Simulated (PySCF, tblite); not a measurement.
# AlH7O6Si3, a small molecule taken as a stand-in for a surface group (silica 3-ring): infrared bands, NMR shifts and core binding energies

Wanted: the infrared bands, NMR shifts and core binding energies for `[OH][Al]([OH])[O][SiH]1O[SiH2]O[SiH2]O1`.

Computed with tblite 0.8.0 and PySCF 2.14.0; each step states its level. No surroundings beyond the atoms listed, unless a continuum is named. Atoms count from 0, parts from 1.

## (1) The system as given

17 atoms, charge 0, multiplicity 1; geometry: distance geometry start.

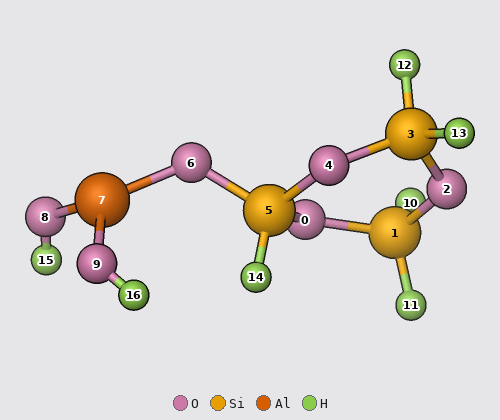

The starting geometry (oxygen pink, silicon amber, aluminium orange, hydrogen green), atoms numbered.

## (2) Relaxing the cluster with GFN2-xTB

Job settings and geometry (Å):

```
{"job": {"kind": "relax", "xc": "GFN2-xTB", "basis": "xTB"}, "charge": 0, "multiplicity": 1}
O     -0.391962     0.454031    -1.379846
Si    -0.234091    -1.300723    -1.243430
O      1.332487    -1.808062    -1.944942
Si     2.423506    -0.705974    -2.800667
O      2.356371     0.904660    -2.077174
Si     0.936762     1.613190    -1.318187
O      0.474885     3.064714    -2.182178
Al     0.189800     4.736433    -1.364154
O     -1.576982     5.296870    -1.199233
O      1.347211     5.168581     0.027452
H     -1.297145    -1.938581    -1.980992
H     -0.302469    -1.702733     0.120372
H      2.053873    -0.637407    -4.172855
H      3.781603    -1.230308    -2.701159
H      1.235637     1.925833     0.030767
H     -2.161299     5.058877    -0.453211
H      1.745952     4.532178     0.632910
```

With the program's defaults for keys left out, this is: GFN2-xTB geometry optimisation, gas phase.

Command:

```bash
OMP_NUM_THREADS=1 python cluster_run.py task.json out
```

The driver reads the jobs from task.json and runs them one after another.

Log:

```text
step      E/eV     max force
  0    -943.44652    3.550
  1    -944.47118    2.569
  2    -945.80676    2.537
  3    -946.03776    1.325
  4    -946.31117    0.952
  5    -946.36850    0.722
  6    -946.51702    1.138
  7    -946.60116    1.123
  8    -946.72352    0.702
  9    -946.76390    0.472
 10    -946.80237    0.486
 11    -946.84086    0.539
 12    -946.87846    0.565
 13    -946.89943    0.420
 14    -946.91204    0.292
 15    -946.92248    0.311
 16    -946.93384    0.324
 17    -946.94991    0.331
 18    -946.95938    0.217
 19    -946.96770    0.208
 20    -946.97480    0.221
 21    -946.98449    0.323
 22    -946.99709    0.387
 23    -947.01393    0.322
 24    -947.02474    0.262
 25    -947.03169    0.532
 26    -947.03738    0.224
 27    -947.04314    0.229
 28    -947.05362    0.301
 29    -947.05770    0.251
 30    -947.06338    0.196
 31    -947.06957    0.162
 32    -947.07926    0.243
 33    -947.08719    0.461
 34    -947.06270    1.381
 35    -947.09509    0.141
 36    -947.09801    0.130
 37    -947.10664    0.250
 38    -947.11043    0.171
 39    -947.12325    0.268
 40    -947.12714    0.257
 41    -947.13005    0.249
 42    -947.13306    0.201
 43    -947.13934    0.180
 44    -947.14598    0.316
 45    -947.15240    0.344
 46    -947.15913    0.262
 47    -947.16393    0.144
 48    -947.16723    0.152
 49    -947.17132    0.219
 50    -947.17531    0.240
 51    -947.18029    0.147
 52    -947.18446    0.182
 53    -947.18764    0.247
 54    -947.19054    0.241
 55    -947.19352    0.198
 56    -947.19628    0.146
 57    -947.19869    0.105
 58    -947.20029    0.195
 59    -947.20184    0.150
 60    -947.20430    0.220
 61    -947.20783    0.130
 62    -947.20957    0.148
 63    -947.21099    0.096
 64    -947.21432    0.090
 65    -947.21693    0.097
 66    -947.22042    0.092
 67    -947.22273    0.104
 68    -947.22487    0.106
 69    -947.22722    0.104
 70    -947.23027    0.124
 71    -947.23359    0.141
 72    -947.23667    0.194
 73    -947.23994    0.150
 74    -947.24400    0.182
 75    -947.24158    0.653
 76    -947.24985    0.136
 77    -947.25195    0.132
 78    -947.25551    0.097
 79    -947.25702    0.097
 80    -947.26343    0.222
 81    -947.26605    0.173
 82    -947.26866    0.129
 83    -947.27063    0.112
 84    -947.27237    0.142
 85    -947.27356    0.113
 86    -947.27525    0.083
 87    -947.27670    0.083
 88    -947.27796    0.099
 89    -947.27899    0.101
 90    -947.27992    0.072
 91    -947.28085    0.073
 92    -947.28165    0.074
 93    -947.28234    0.063
 94    -947.28303    0.066
 95    -947.28415    0.076
 96    -947.28537    0.091
 97    -947.28641    0.095
 98    -947.28717    0.071
 99    -947.28777    0.050
100    -947.28825    0.066
101    -947.28872    0.065
102    -947.28932    0.075
103    -947.29008    0.073
104    -947.29089    0.074
105    -947.29164    0.060
106    -947.29234    0.069
107    -947.29321    0.081
108    -947.29412    0.093
109    -947.29496    0.072
110    -947.29564    0.064
111    -947.29642    0.082
112    -947.29727    0.095
113    -947.29805    0.056
114    -947.29853    0.090
115    -947.29892    0.050
116    -947.29933    0.055
117    -947.29988    0.045
118    -947.30039    0.050
119    -947.30086    0.048
120    -947.30126    0.060
121    -947.30164    0.043
122    -947.30197    0.034
123    -947.30217    0.036
124    -947.30253    0.046
125    -947.30284    0.051
126    -947.30321    0.053
127    -947.30348    0.037
128    -947.30365    0.029
129    -947.30377    0.028
130    -947.30392    0.032
131    -947.30412    0.047
132    -947.30440    0.068
133    -947.30476    0.052
134    -947.30508    0.039
135    -947.30525    0.043
136    -947.30555    0.051
137    -947.30593    0.055
138    -947.30621    0.071
139    -947.30672    0.053
140    -947.30705    0.043
141    -947.30752    0.045
142    -947.30779    0.042
143    -947.30825    0.053
144    -947.30889    0.061
145    -947.30936    0.053
146    -947.30976    0.085
147    -947.31021    0.051
148    -947.31067    0.054
149    -947.31102    0.055
150    -947.31141    0.047
151    -947.31174    0.037
152    -947.31210    0.049
153    -947.31223    0.039
154    -947.31249    0.064
155    -947.31270    0.050
156    -947.31301    0.038
157    -947.31323    0.034
158    -947.31350    0.030
159    -947.31368    0.028
160    -947.31379    0.030
161    -947.31388    0.027
162    -947.31400    0.026
163    -947.31422    0.039
164    -947.31441    0.036
165    -947.31470    0.035
166    -947.31498    0.035
167    -947.31525    0.037
168    -947.31544    0.048
169    -947.31568    0.057
170    -947.31591    0.039
171    -947.31640    0.031
172    -947.31664    0.050
173    -947.31697    0.043
174    -947.31721    0.044
175    -947.31740    0.061
176    -947.31751    0.047
177    -947.31772    0.032
178    -947.31796    0.032
179    -947.31816    0.037
180    -947.31836    0.037
181    -947.31860    0.034
182    -947.31883    0.034
183    -947.31905    0.031
184    -947.31923    0.033
185    -947.31941    0.033
186    -947.31961    0.036
187    -947.31982    0.039
188    -947.32000    0.032
189    -947.32017    0.025
190    -947.32031    0.027
191    -947.32042    0.020
192    -947.32050    0.019
193    -947.32055    0.017
194    -947.32059    0.019
195    -947.32063    0.020
196    -947.32067    0.018
197    -947.32070    0.017
198    -947.32072    0.011
199    -947.32074    0.011
200    -947.32075    0.009
201    -947.32075    0.009
202    -947.32126    0.011
203    -947.32157    0.115
204    -947.32193    0.019
205    -947.32224    0.015
206    -947.32245    0.093
207    -947.32271    0.035
208    -947.32285    0.018
209    -947.32258    0.131
210    -947.32296    0.012
211    -947.32301    0.007
```

Step by step:

| step | energy from step 0 (eV) | largest force (eV/Å) |
| --- | --- | --- |
| 0 | 0.0000 | 3.5500 |
| 8 | -3.2770 | 0.7021 |
| 16 | -3.4873 | 0.3244 |
| 24 | -3.5782 | 0.2616 |
| 32 | -3.6327 | 0.2435 |
| 40 | -3.6806 | 0.2569 |
| 48 | -3.7207 | 0.1515 |
| 56 | -3.7498 | 0.1458 |
| 64 | -3.7678 | 0.0902 |
| 72 | -3.7902 | 0.1935 |
| 80 | -3.8169 | 0.2223 |
| 88 | -3.8314 | 0.0991 |
| 96 | -3.8388 | 0.0913 |
| 104 | -3.8444 | 0.0742 |
| 112 | -3.8508 | 0.0949 |
| 120 | -3.8547 | 0.0601 |
| 128 | -3.8571 | 0.0295 |
| 136 | -3.8590 | 0.0506 |
| 144 | -3.8624 | 0.0611 |
| 152 | -3.8656 | 0.0483 |
| 160 | -3.8673 | 0.0301 |
| 168 | -3.8689 | 0.0480 |
| 176 | -3.8710 | 0.0472 |
| 184 | -3.8727 | 0.0332 |
| 192 | -3.8740 | 0.0192 |
| 200 | -3.8742 | 0.0094 |
| 208 | -3.8763 | 0.0181 |
| 211 | -3.8765 | 0.0077 |

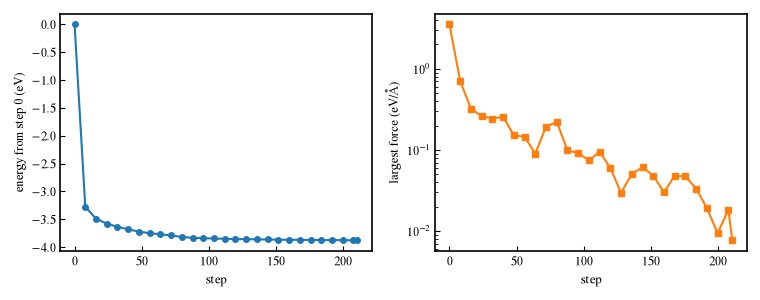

Energy and force, step by step.

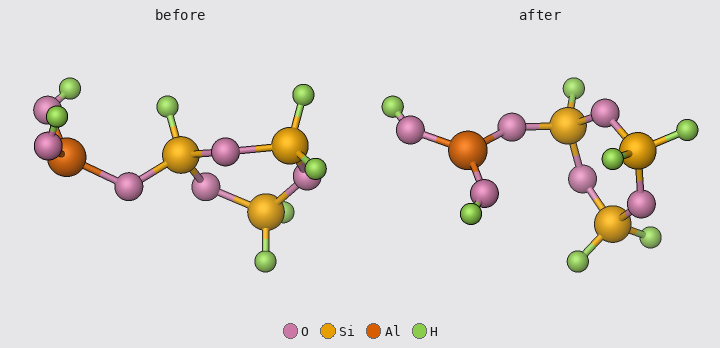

Before and after, at one scale.

Distances of close pairs at the start and the end, largest changes first:

| bond | before (Å) | after (Å) | change (Å) |
| --- | --- | --- | --- |
| Al7–O8 | 1.861 | 1.651 | -0.210 |
| Al7–O9 | 1.861 | 1.655 | -0.205 |
| O6–Al7 | 1.883 | 1.679 | -0.204 |
| Si1–O2 | 1.790 | 1.626 | -0.164 |
| O2–Si3 | 1.771 | 1.626 | -0.146 |
| O0–Si1 | 1.767 | 1.624 | -0.144 |
| Si3–O4 | 1.767 | 1.624 | -0.143 |
| O0–Si5 | 1.764 | 1.621 | -0.143 |

## (3) Infrared spectrum: GFN2-xTB

Job settings and geometry (Å):

```
{"job": {"kind": "ir", "xc": "GFN2-xTB", "basis": "xTB"}, "charge": 0, "multiplicity": 1}
O     -0.303755    -1.301978     1.335050
Si    -1.146189    -2.122090     0.215316
O     -0.277274    -2.212462    -1.156205
Si     1.113456    -1.475986    -1.563898
O      1.724702    -0.717701    -0.264972
Si     0.982552    -0.337474     1.125770
O      0.514454     1.201596     1.088744
Al    -0.382736     2.448427     0.410497
O     -1.370982     2.072787    -0.857383
O     -0.254838     3.984064     1.015300
H     -2.365679    -1.390124    -0.094403
H     -1.244717    -3.476026     0.737690
H      0.795235    -0.487780    -2.584291
H      2.070349    -2.527783    -1.869928
H      1.905416    -0.559697     2.215050
H     -1.985623     2.476924    -1.454556
H      0.225630     4.425301     1.702220
```

Level: GFN2-xTB harmonic vibrations, gas phase.

Log:

```text
mode    cm-1     km/mol
  1      12.9      0.29
  2      13.5      0.26
  3      36.9      0.06
  4      73.8      1.38
  5      96.0      0.99
  6     112.3      9.76
  7     171.1     22.25
  8     205.5     13.23
  9     235.8      0.85
 10     263.1      4.76
 11     263.2     17.45
 12     315.2     26.10
 13     344.1     67.50
 14     354.9     91.73
 15     365.4    192.48
 16     385.0    197.27
 17     417.5     36.44
 18     433.4    132.16
 19     517.9     36.55
 20     576.5      0.05
 21     583.0      0.05
 22     583.4      0.76
 23     599.3     25.57
 24     604.1    288.93
 25     633.4      8.34
 26     640.5     27.92
 27     651.0     20.13
 28     704.8    286.70
 29     771.1    559.57
 30     782.7    145.26
 31     795.3    108.67
 32     805.5     91.52
 33     822.4    223.05
 34     929.5    118.38
 35     948.4      1.24
 36    1042.6    953.66
 37    1048.6    702.19
 38    1064.0    393.18
 39    2310.2     14.40
 40    2318.2    717.02
 41    2337.2    198.89
 42    2340.6    171.72
 43    2424.5    248.49
 44    3751.7     45.05
 45    3758.5     51.52
```

Hardware: 1 thread of Arm Neoverse N1, shared host.

The strongest bands and the atoms that carry them:

| cm⁻¹ | km/mol | atoms |
| --- | --- | --- |
| 604 | 288.9 | H11 19 %, H13 18 %, H10 14 %, H12 14 % |
| 771 | 559.6 | H10 24 %, H11 23 %, H12 23 %, H13 22 % |
| 1043 | 953.7 | O4 31 %, O0 28 %, Si5 17 %, O6 14 % |
| 1049 | 702.2 | O2 48 %, O0 16 %, O4 12 % |
| 1064 | 393.2 | O6 60 % |
| 2318 | 717.0 | H10 42 %, H12 38 % |

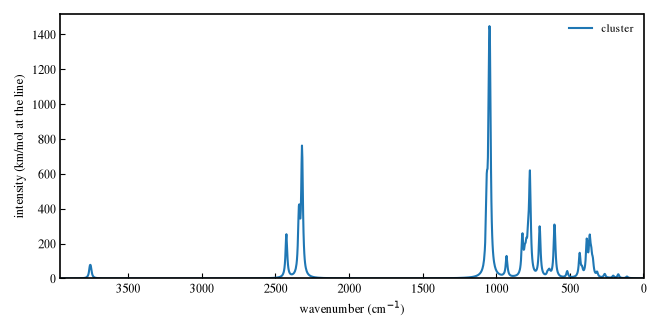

Infrared spectrum, unscaled, lines 14 cm⁻¹ wide.

## (4) Nuclear shieldings: PBE0/pcSseg-1

Same as in step 3 but for these lines:

```diff
@@ -1,2 +1,2 @@
-{"job": {"kind": "ir", "xc": "GFN2-xTB", "basis": "xTB"}, "charge": 0, "multiplicity": 1}
+{"job": {"kind": "nmr", "xc": "PBE0", "basis": "pcSseg-1"}, "charge": 0, "multiplicity": 1}
 O     -0.303755    -1.301978     1.335050
```

With the program's defaults for keys left out, this is: GIAO PBE0/pcSseg-1 NMR shielding, non-relativistic, gas phase.

Log:

```text
coarse grid: 17352 points
cycle   1  E = -1565.2814395661  dE =  1.813e+00  |g| = 1.731e+00  |ddm| = 4.192e+00
cycle   2  E = -1564.6554000823  dE =  6.260e-01  |g| = 2.526e+00  |ddm| = 2.696e+00
cycle   3  E = -1565.7894682875  dE = -1.134e+00  |g| = 9.145e-02  |ddm| = 1.789e+00
cycle   4  E = -1565.7905837045  dE = -1.115e-03  |g| = 5.623e-02  |ddm| = 1.043e-01
cycle   5  E = -1565.7910738570  dE = -4.902e-04  |g| = 1.663e-02  |ddm| = 4.301e-02
cycle   6  E = -1565.7911210896  dE = -4.723e-05  |g| = 2.147e-03  |ddm| = 1.279e-02
cycle   7  E = -1565.7911217929  dE = -7.033e-07  |g| = 1.031e-03  |ddm| = 2.232e-03
final grid: 152520 points
cycle   8  E = -1565.9087411462  dE = -1.418e-05  |g| = 1.385e-02  |ddm| = 1.645e-02
cycle   9  E = -1565.9087071812  dE =  3.396e-05  |g| = 1.989e-02  |ddm| = 1.893e-02
cycle  10  E = -1565.9087720597  dE = -6.488e-05  |g| = 2.900e-04  |ddm| = 1.137e-02
cycle  11  E = -1565.9087720653  dE = -5.624e-09  |g| = 2.256e-04  |ddm| = 3.198e-04
cycle  12  E = -1565.9087720737  dE = -8.366e-09  |g| = 4.381e-05  |ddm| = 1.626e-04
cycle  13  E = -1565.9087720740  dE = -3.129e-10  |g| = 7.034e-06  |ddm| = 3.295e-05
converged SCF energy = -1565.9087720740

GIAO shielding tensors (ppm)
atom      isotropic    diamagn.    paramagn.     s11        s22        s33       span
  0 O      228.934     403.188    -174.254    193.901    218.182    274.719     80.818
  1 Si     387.629     881.887    -494.258    377.889    382.418    402.580     24.691
  2 O      247.717     403.640    -155.923    191.316    221.289    330.546    139.230
  3 Si     387.848     881.912    -494.064    378.226    382.870    402.448     24.221
  4 O      228.928     403.255    -174.326    194.111    218.073    274.602     80.491
  5 Si     423.505     883.504    -459.999    408.244    415.379    446.892     38.649
  6 O      260.370     400.617    -140.246    224.702    231.175    325.234    100.532
  7 Al     494.039     797.951    -303.912    423.136    513.408    545.574    122.438
  8 O      341.635     389.036     -47.401    316.026    323.991    384.888     68.863
  9 O      335.307     388.517     -53.210    313.969    314.256    377.696     63.727
 10 H       26.437      31.639      -5.202     23.024     24.646     31.641      8.616
 11 H       26.615      28.560      -1.945     22.888     23.859     33.096     10.208
 12 H       26.452      31.671      -5.219     23.081     24.594     31.681      8.599
 13 H       26.612      28.572      -1.960     22.883     23.858     33.096     10.213
 14 H       27.424      29.685      -2.261     23.380     24.330     34.562     11.182
 15 H       30.047      32.412      -2.365     20.886     22.631     46.625     25.739
 16 H       29.874      31.796      -1.922     21.186     22.765     45.671     24.485
```

It took 1.8 min on 1 thread of Arm Neoverse N1, shared host; peak memory 1.1 GiB.

The references, computed at this level on geometries of the same kind, shield at (ppm): 1H TMS 31.72, 29Si TMS 349.2, 17O H2O 336.1, 27Al AlH4- 490.0. Their shielding less the atom's gives the shift. The references are single molecules in the gas phase, so shifts against H2O, NH3, PH3, H3PO4 or CFCl3 are not on the usual liquid scales and can be off by tens of ppm. Shifts against hydride references such as AlH4− lie on their own scale.

| atoms | environment | σ (ppm) | δ (ppm) |
| --- | --- | --- | --- |
| H10 | hydrogen on a silicon bonded to 2 O | 26.44 | 5.28 |
| H12 | hydrogen on a silicon bonded to 2 O | 26.45 | 5.27 |
| H13 | hydrogen on a silicon bonded to 2 O | 26.61 | 5.10 |
| H11 | hydrogen on a silicon bonded to 2 O | 26.61 | 5.10 |
| H14 | hydrogen on a silicon bonded to 3 O | 27.42 | 4.29 |
| H16 | hydrogen on an oxygen bonded to Al | 29.87 | 1.84 |
| H15 | hydrogen on an oxygen bonded to Al | 30.05 | 1.67 |
| O4 | oxygen bonded to 2 Si | 228.9 | 107.2 |
| O0 | oxygen bonded to 2 Si | 228.9 | 107.1 |
| O2 | oxygen bonded to 2 Si | 247.7 | 88.4 |
| O6 | oxygen bonded to Al, Si | 260.4 | 75.7 |
| O9 | oxygen bonded to Al, H | 335.3 | 0.8 |
| O8 | oxygen bonded to Al, H | 341.6 | -5.6 |
| Si1 | silicon bonded to 2 O, 2 H | 387.6 | -38.5 |
| Si3 | silicon bonded to 2 O, 2 H | 387.8 | -38.7 |
| Si5 | silicon bonded to 3 O, H | 423.5 | -74.3 |
| Al7 | aluminium bonded to 3 O | 494.0 | -4.1 |

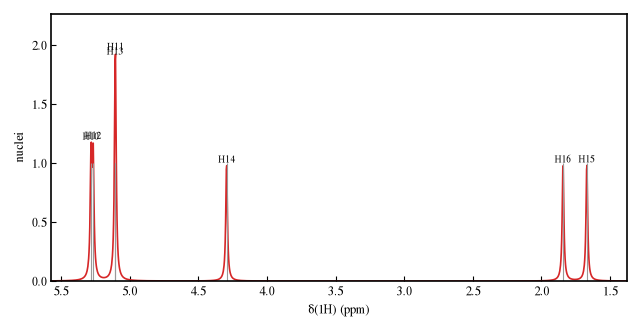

1H lines at the computed shifts, without couplings. Lines are broadened to a width of 0.01 ppm (Lorentzian).

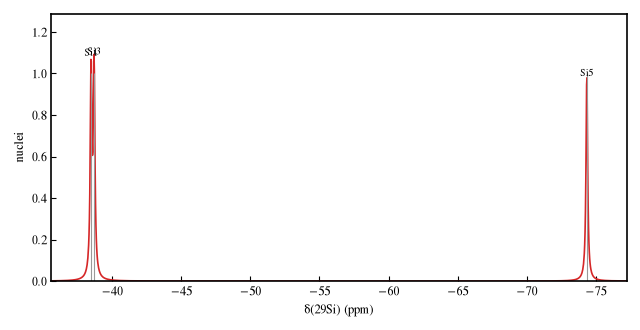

29Si lines at the computed shifts, without couplings. Lines are broadened to a width of 0.14 ppm (Lorentzian).

Charges from the same density, by scheme (e):

| atoms | Mulliken | IAO | Hirshfeld | ESP fit |
| --- | --- | --- | --- | --- |
| O0 | -0.74 | -0.89 | -0.31 | -0.61 |
| Si1 | 1.01 | 1.22 | 0.46 | 0.82 |
| O2 | -0.74 | -0.89 | -0.31 | -0.56 |
| Si3 | 1.01 | 1.22 | 0.46 | 0.84 |
| O4 | -0.74 | -0.89 | -0.31 | -0.62 |
| Si5 | 1.25 | 1.48 | 0.50 | 1.21 |
| O6 | -0.82 | -0.91 | -0.38 | -0.89 |
| Al7 | 1.30 | 1.40 | 0.72 | 1.54 |
| O8 | -0.66 | -0.83 | -0.39 | -0.91 |
| O9 | -0.65 | -0.83 | -0.40 | -1.01 |

IAO charges:

O0 -0.89; Si1 1.22; O2 -0.89; Si3 1.22; O4 -0.89; Si5 1.48; O6 -0.91; Al7 1.40; O8 -0.83; O9 -0.83; H10 -0.16; H11 -0.16; H12 -0.16; H13 -0.16; H14 -0.17; H15 0.38; H16 0.38

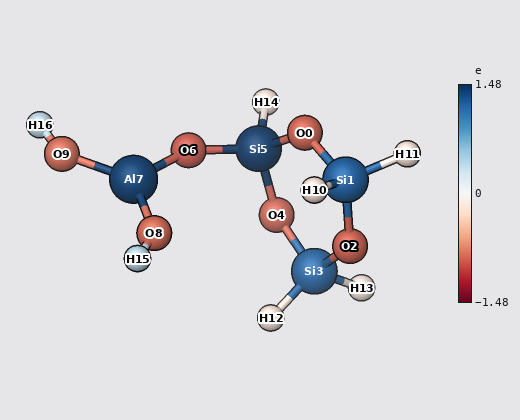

IAO charges, as colours on the atoms.

Mayer bond orders: O0–Si1 0.95, Si1–O2 0.94, O2–Si3 0.94, Si3–O4 0.95, O4–Si5 0.93, Si5–O6 1.01, O6–Al7 0.82, Al7–O8 0.95, Al7–O9 0.98, Si5–O0 0.93.

Ring of atoms O0, Si1, O2, Si3, O4, Si5: NICS(0) -2.4, NICS(1) -0.2, NICS(1)zz 2.0 ppm (means of both faces).

Orbitals, density, ELF and potential are computed afterwards from the orbital file.

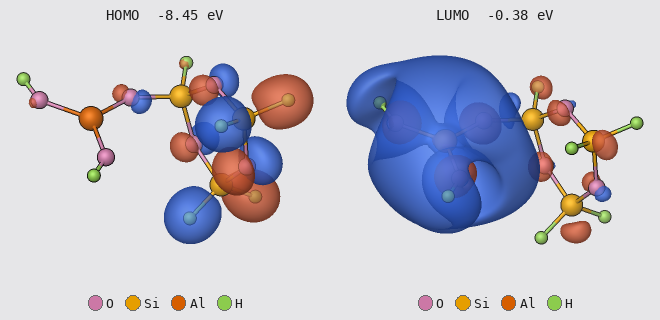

Frontier orbitals at PBE0/pcSseg-1; each surface holds 70 % of the orbital's density, blue and red mark the sign.

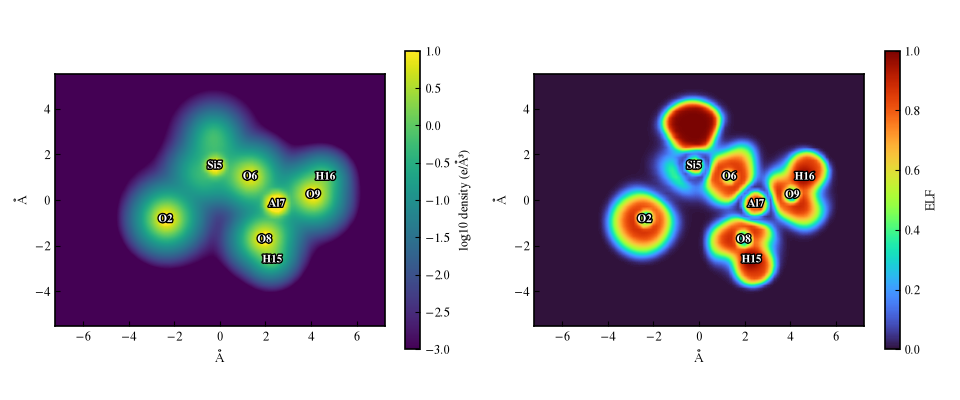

Density (left) and ELF (right) in a plane through or near 8 of the atoms.

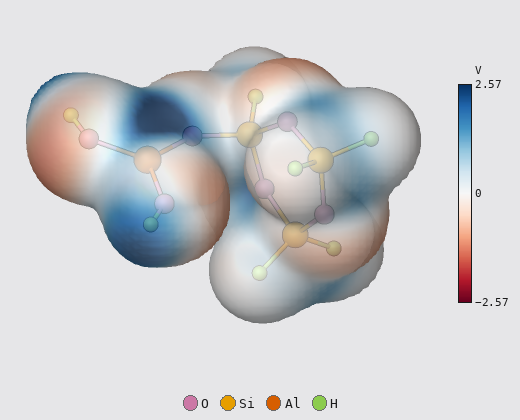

Electrostatic potential on the surface of density 0.002 e/bohr³; red is low, blue high. It runs from -1.08 V near O9 to 2.57 V near Al7.

(Continued in part 2 of 2.)
